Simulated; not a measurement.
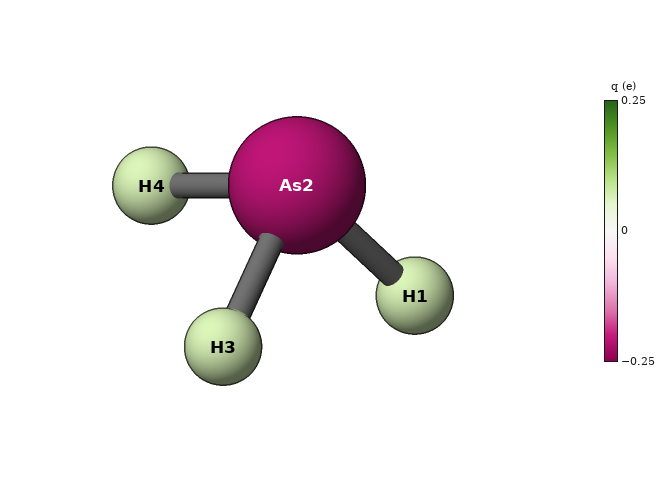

Atoms are coloured by their Mulliken charges. Computed geometry: PBE0-D4/def2-TZVP optimisation. Level of theory: RKS PBE0-D4/def2-TZVP.

Give the Mulliken charges atom by atom.

```csv
atom,value (e)
H1,0.07
As2,−0.21
H3,0.07
H4,0.07
```

Mulliken values depend strongly on the basis set and can even reverse the polarity of a bond.

Cost: the PBE0-D4/def2-TZVP vibrational analysis behind this (4 atoms in its input) needed 2.5 s of wall time on 8 threads of Arm Neoverse V1. The host was shared, and the program was a development build.
